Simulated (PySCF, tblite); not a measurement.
# C₆F₄O₂: changes of charge, part 2 of 3

tblite 0.8.0 and PySCF 2.14.0. Atoms count from 0. Earlier steps stand in the parts before.

## Step 8: Single point (C₆F₄O₂): wB97X-D3(BJ)/ma-def2-SVP

Geometry: PBE0-D3(BJ)/def2-SVP.

What the job is given:

```
{"job": {"kind": "sp", "xc": "wB97X", "basis": "ma-def2-SVP", "d3": "d3bj", "grid": 2}, "charge": 0, "multiplicity": 1}
O      2.654265    -0.050614     0.032552
C      1.449790    -0.027078    -0.006435
C      0.647801    -1.278751    -0.044455
F      1.335176    -2.393556    -0.064130
C     -0.694631    -1.253678     0.039557
F     -1.422649    -2.342299     0.062991
C     -1.449440     0.026995    -0.002413
O     -2.653906     0.049455    -0.041979
C     -0.647379     1.278673     0.035812
F     -1.334545     2.393606     0.055732
C      0.695040     1.253587    -0.048311
F      1.422759     2.342394    -0.071245
```

The program printed:

```text
coarse grid: 13032 points
cycle   1  E = -777.3414201557  dE =  3.186e+00  |g| = 1.495e+00  |ddm| = 4.056e+01
cycle   2  E = -776.7015760740  dE =  6.398e-01  |g| = 2.478e+00  |ddm| = 1.096e+02
cycle   3  E = -777.8159549735  dE = -1.114e+00  |g| = 1.080e-01  |ddm| = 6.713e+01
cycle   4  E = -777.8182912754  dE = -2.336e-03  |g| = 7.360e-02  |ddm| = 1.067e+00
cycle   5  E = -777.8192556084  dE = -9.643e-04  |g| = 2.196e-02  |ddm| = 9.548e-01
cycle   6  E = -777.8193841067  dE = -1.285e-04  |g| = 5.693e-03  |ddm| = 4.955e-01
cycle   7  E = -777.8194003998  dE = -1.629e-05  |g| = 1.262e-03  |ddm| = 1.632e-01
cycle   8  E = -777.8194012143  dE = -8.144e-07  |g| = 4.066e-04  |ddm| = 6.424e-02
final grid: 136080 points
cycle   9  E = -777.9510123584  dE = -3.304e-05  |g| = 9.291e-03  |ddm| = 1.203e+00
cycle  10  E = -777.9510041487  dE =  8.210e-06  |g| = 1.164e-02  |ddm| = 1.772e-01
cycle  11  E = -777.9510272596  dE = -2.311e-05  |g| = 9.996e-04  |ddm| = 5.970e-02
cycle  12  E = -777.9510274178  dE = -1.582e-07  |g| = 2.913e-04  |ddm| = 5.346e-02
cycle  13  E = -777.9510274352  dE = -1.742e-08  |g| = 4.719e-05  |ddm| = 4.824e-03
cycle  14  E = -777.9510274359  dE = -6.196e-10  |g| = 1.576e-05  |ddm| = 1.127e-03
converged SCF energy = -777.9510274359
```

It took 19 s on 1 thread of Arm Neoverse V2, shared host; peak memory 1 GiB.

Orbitals, density, ELF and potential are computed afterwards from the orbital file.

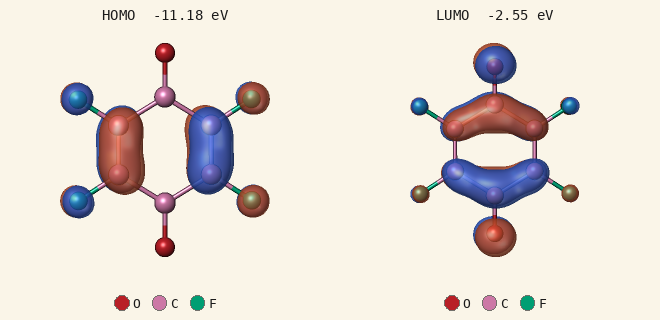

Frontier orbitals at wB97X/ma-def2-SVP; each surface holds 70 % of the orbital's density, blue and red mark the sign.

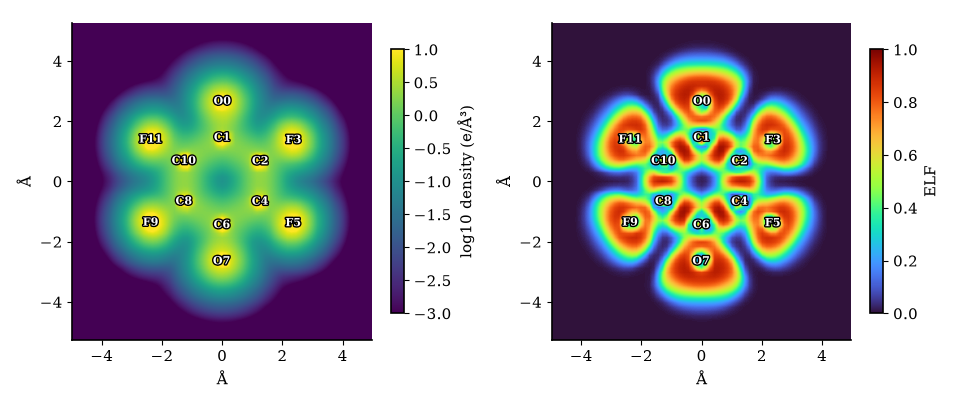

Density (left) and ELF (right) in a plane through or near 12 of the atoms.

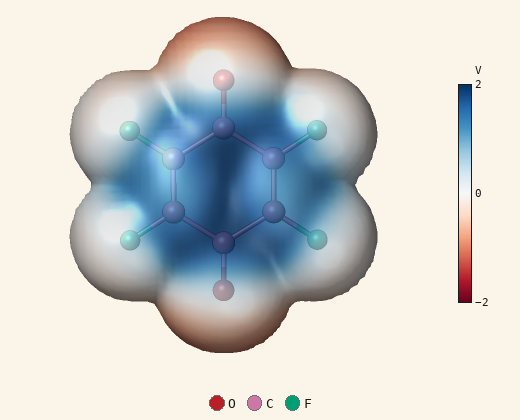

Electrostatic potential on the surface of density 0.002 e/bohr³; red is low, blue high. It runs from -1.01 V near O0 to 2.00 V near C1.

## Step 9: Single point (C6F4O2+ (doublet)): wB97X-D3(BJ)/ma-def2-SVP

Geometry: PBE0-D3(BJ)/def2-SVP, that of another charge or spin state.

Settings changed since step 8:

```diff
@@ -1,2 +1,2 @@
-{"job": {"kind": "sp", "xc": "wB97X", "basis": "ma-def2-SVP", "d3": "d3bj", "grid": 2}, "charge": 0, "multiplicity": 1}
+{"job": {"kind": "sp", "xc": "wB97X", "basis": "ma-def2-SVP", "d3": "d3bj", "grid": 2}, "charge": 1, "multiplicity": 2}
 O      2.654265    -0.050614     0.032552
```

The program printed:

```text
final grid: 136080 points
cycle   1  E = -777.5427790246  dE = -2.399e-09  |g| = 2.177e-05  |ddm| = 8.468e-04
converged SCF energy = -777.5427790246
```

It took 63 s on 1 thread of Arm Neoverse V2, shared host; peak memory 1.3 GiB.

## Step 10: Relaxing the molecule with GFN2-xTB

This step treats C6F4O2+ (doublet), labelled `O=C1[C](F)C(=[F+])C(=O)C(F)=C1F` (the label fixes atoms and charge, not where charge and spin sit).

What the job is given:

```
{"job": {"kind": "relax", "xc": "GFN2-xTB", "basis": "xTB"}, "charge": 1, "multiplicity": 2}
O      2.670500    -0.056700     0.027300
C      1.439100    -0.018400    -0.029500
C      0.665200    -1.286400    -0.041300
F      1.332700    -2.378900    -0.084700
C     -0.697900    -1.257500     0.050900
F     -1.433600    -2.344000     0.054200
C     -1.449000     0.032800    -0.013400
O     -2.642500     0.058500    -0.037000
C     -0.638400     1.271800     0.034600
F     -1.343900     2.390900     0.061000
C      0.688100     1.249600    -0.055200
F      1.414300     2.335700    -0.071400
```

The program printed:

```text
step      E/eV     max force
  0   -1067.01106    3.539
  1   -1067.05248    4.239
  2   -1067.15447    0.852
  3   -1067.16785    0.411
  4   -1067.18234    0.386
  5   -1067.19091    0.250
  6   -1067.19399    0.264
  7   -1067.19811    0.184
  8   -1067.20137    0.204
  9   -1067.20288    0.088
 10   -1067.20336    0.065
 11   -1067.20384    0.072
 12   -1067.20428    0.070
 13   -1067.20475    0.065
 14   -1067.20522    0.072
 15   -1067.20571    0.080
 16   -1067.20618    0.074
 17   -1067.20661    0.064
 18   -1067.20704    0.056
 19   -1067.20753    0.074
 20   -1067.20803    0.086
 21   -1067.20836    0.060
 22   -1067.20848    0.024
 23   -1067.20851    0.011
 24   -1067.20852    0.013
 25   -1067.20853    0.014
 26   -1067.20854    0.009
```

Relaxation path:

```
step  energy from step 0 (eV)  largest force (eV/Å)
   0                   0.0000                3.5387
   1                  -0.0414                4.2388
   2                  -0.1434                0.8522
   3                  -0.1568                0.4106
   4                  -0.1713                0.3856
   5                  -0.1798                0.2499
   6                  -0.1829                0.2636
   7                  -0.1870                0.1843
   8                  -0.1903                0.2037
   9                  -0.1918                0.0876
  10                  -0.1923                0.0652
  11                  -0.1928                0.0725
  12                  -0.1932                0.0698
  13                  -0.1937                0.0651
  14                  -0.1942                0.0716
  15                  -0.1946                0.0797
  16                  -0.1951                0.0742
  17                  -0.1955                0.0637
  18                  -0.1960                0.0558
  19                  -0.1965                0.0743
  20                  -0.1970                0.0856
  21                  -0.1973                0.0601
  22                  -0.1974                0.0238
  23                  -0.1974                0.0107
  24                  -0.1975                0.0128
  25                  -0.1975                0.0143
  26                  -0.1975                0.0088
```

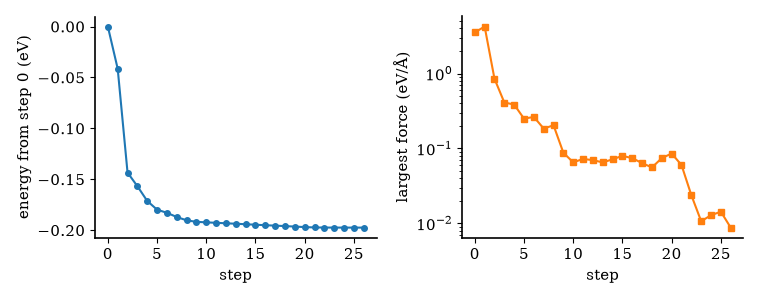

Energy and force, step by step.

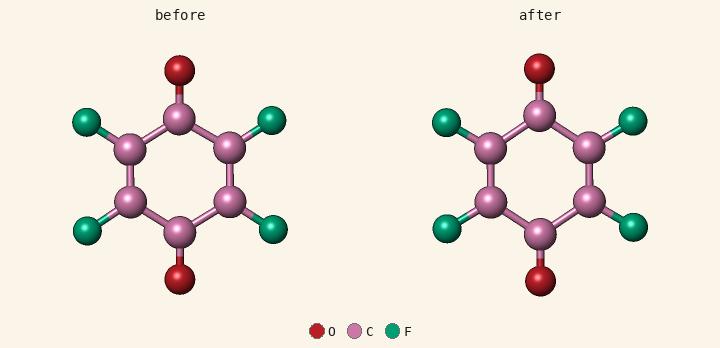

Before and after, at one scale.

Distances of close pairs at the start and the end, largest changes first:

```
  bond  before (Å)  after (Å)  change (Å)
 O0–C1       1.233      1.187      -0.046
C8–C10       1.330      1.363      +0.033
C1–C10       1.474      1.504      +0.030
 C6–C8       1.481      1.504      +0.022
 C2–F3       1.281      1.303      +0.022
 C8–F9       1.323      1.303      -0.021
 C1–C2       1.486      1.504      +0.019
 C4–C6       1.494      1.504      +0.010
```

The end geometry stands in the next job.

## Step 11: Infrared spectrum with GFN2-xTB

What the job is given:

```
{"job": {"kind": "ir", "xc": "GFN2-xTB", "basis": "xTB"}, "charge": 1, "multiplicity": 2}
O      2.697718    -0.050404    -0.040810
C      1.510618    -0.027981    -0.027129
C      0.658699    -1.267482    -0.017183
F      1.304876    -2.398658    -0.025227
C     -0.704197    -1.242205    -0.000766
F     -1.392363    -2.348307     0.006917
C     -1.509925     0.027755     0.008765
O     -2.697028     0.049889     0.022036
C     -0.657768     1.266870    -0.000105
F     -1.304012     2.397914     0.008907
C      0.705089     1.241846    -0.016592
F      1.392971     2.348125    -0.023192
```

The program printed:

```text
mode    cm-1     km/mol
  1      40.5      0.27
  2      99.4      0.00
  3     101.4      0.01
  4     205.7     28.99
  5     252.7      0.04
  6     264.2      0.00
  7     275.2      1.09
  8     291.8      6.15
  9     342.0      0.06
 10     343.6     10.72
 11     376.5      0.00
 12     377.8      0.01
 13     383.0      0.00
 14     533.3      0.06
 15     539.9      0.00
 16     561.1      2.38
 17     591.8      0.18
 18     696.6      0.00
 19     741.9      0.00
 20     903.5     15.65
 21     960.4     20.98
 22    1036.6      0.01
 23    1219.3    278.06
 24    1220.5      0.22
 25    1241.2      0.02
 26    1260.2    338.47
 27    1514.5      0.02
 28    1542.9    712.81
 29    1746.8    487.07
 30    1761.0      0.00
ZPE 128.152  H(298)-E 157.994  G(298)-E 35.628 kJ/mol  S 410.42 J/(mol K)
```

The strongest bands and the atoms that carry them (share of the mass-weighted mode):

```
cm⁻¹  km/mol                                atoms
 206    29.0  C8 11 %, C10 11 %, C4 11 %, C2 11 %
 344    10.7                     O7 37 %, O0 37 %
 904    15.7                     C6 37 %, C1 37 %
 960    21.0  C2 19 %, C4 19 %, C8 19 %, C10 19 %
1219   278.1  C2 17 %, C10 17 %, C4 16 %, C8 15 %
1260   338.5  C8 19 %, C4 19 %, C10 19 %, C2 19 %
1543   712.8  C10 24 %, C8 24 %, C4 24 %, C2 24 %
1747   487.1   C6 29 %, C1 29 %, O0 21 %, O7 21 %
```

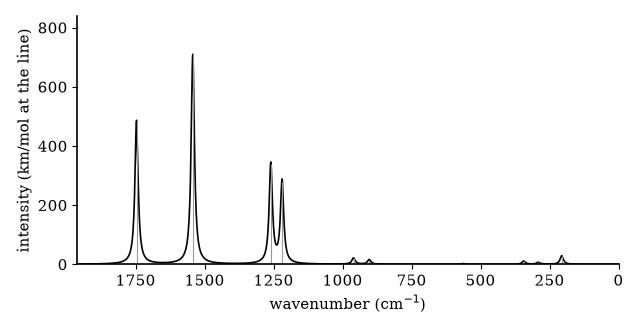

The infrared spectrum from these modes, unscaled. Lines are broadened to a width of 14 cm⁻¹ (Lorentzian).

## Step 12: Relaxing the molecule at PBE0-D3(BJ)/def2-SVP

This step treats C6F4O2+ (doublet), labelled `O=C1[C](F)C(=[F+])C(=O)C(F)=C1F` (the label fixes atoms and charge, not where charge and spin sit).

Settings changed since step 11:

```diff
@@ -1,2 +1,2 @@
-{"job": {"kind": "ir", "xc": "GFN2-xTB", "basis": "xTB"}, "charge": 1, "multiplicity": 2}
+{"job": {"xc": "PBE0", "basis": "def2-SVP", "d3": "d3bj", "grid": 1, "kind": "geom"}, "charge": 1, "multiplicity": 2}
 O      2.697718    -0.050404    -0.040810
```

The program printed:

```text
step   0  E = -776.62113663  max force = 0.043103
step   1  E = -776.62547749  max force = 0.011038
step   2  E = -776.62570788  max force = 0.002770
step   3  E = -776.62577521  max force = 0.002764
step   4  E = -776.62582308  max force = 0.000472
step   5  E = -776.62583949  max force = 0.000716
step   6  E = -776.62586928  max force = 0.004980
step   7  E = -776.50955395  max force = 0.160721
step   8  E = -776.59816658  max force = 0.060880
step   9  E = -776.61859975  max force = 0.032306
step  10  E = -776.62372262  max force = 0.018488
step  11  E = -776.62543255  max force = 0.011068
step  12  E = -776.62576950  max force = 0.008204
step  13  E = -776.62592846  max force = 0.007012
step  14  E = -776.62610207  max force = 0.004584
step  15  E = -776.62620478  max force = 0.000955
step  16  E = -776.62622415  max force = 0.000946
step  17  E = -776.62629739  max force = 0.002754
step  18  E = -776.62636974  max force = 0.006207
step  19  E = -776.62641057  max force = 0.007133
step  20  E = -776.62650146  max force = 0.005544
step  21  E = -776.62654291  max force = 0.002607
step  22  E = -776.62655195  max force = 0.000806
step  23  E = -776.62656084  max force = 0.000348
optimisation converged
```

Run time: 8.2 min. Hardware: 1 thread of Arm Neoverse V2, shared host; peak memory 0.79 GiB.

Along the way: (the energy doesn't fall at every step)

```
step  energy from step 0 (eV)  largest force component (eV/Å)
   0                   0.0000                          2.2164
   1                  -0.1181                          0.5676
   2                  -0.1244                          0.1424
   3                  -0.1262                          0.1421
   4                  -0.1275                          0.0243
   5                  -0.1280                          0.0368
   6                  -0.1288                          0.2561
   7                   3.0363                          8.2646
   8                   0.6250                          3.1306
   9                   0.0690                          1.6612
  10                  -0.0704                          0.9507
  11                  -0.1169                          0.5691
  12                  -0.1261                          0.4219
  13                  -0.1304                          0.3606
  14                  -0.1351                          0.2357
  15                  -0.1379                          0.0491
  16                  -0.1384                          0.0486
  17                  -0.1404                          0.1416
  18                  -0.1424                          0.3192
  19                  -0.1435                          0.3668
  20                  -0.1460                          0.2851
  21                  -0.1471                          0.1341
  22                  -0.1474                          0.0414
  23                  -0.1476                          0.0179
```

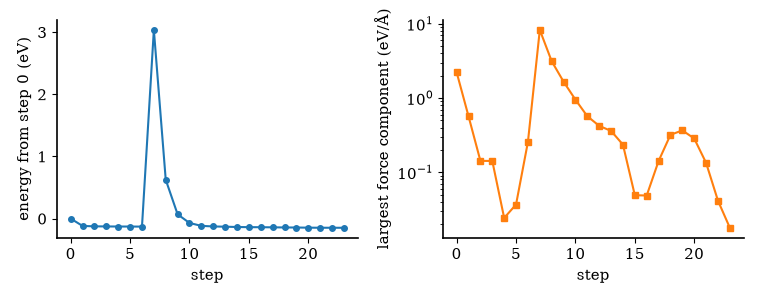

Energy and force, step by step.

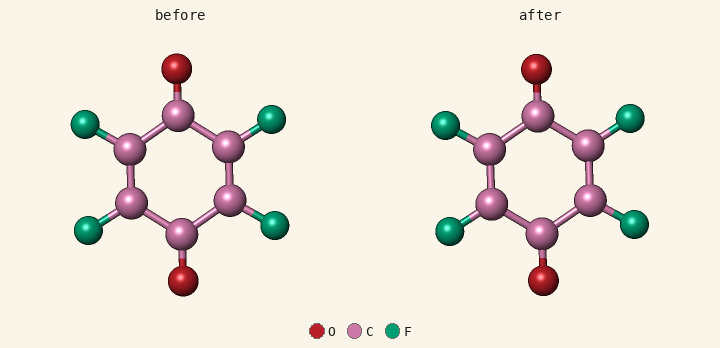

The geometry before (left) and after (right).

Close pairs (by a distance rule), those that changed most:

```
   bond  before (Å)  after (Å)  change (Å)
  C2–F3       1.303      1.274      -0.029
  C8–F9       1.303      1.274      -0.029
C10–F11       1.303      1.275      -0.028
  C4–F5       1.303      1.275      -0.028
 C8–C10       1.363      1.391      +0.028
  C2–C4       1.363      1.391      +0.028
  C4–C6       1.504      1.490      -0.014
 C1–C10       1.504      1.490      -0.013
```

The end geometry stands in the next job.

```
                         at the end point                value
  point group (found at 0.08 Å tolerance)                  C2h
rotational constants (GHz, main isotopes)  1.132, 1.019, 0.537
                                     ⟨S²⟩                0.759
```

(Part 2 of 3 ends here.)
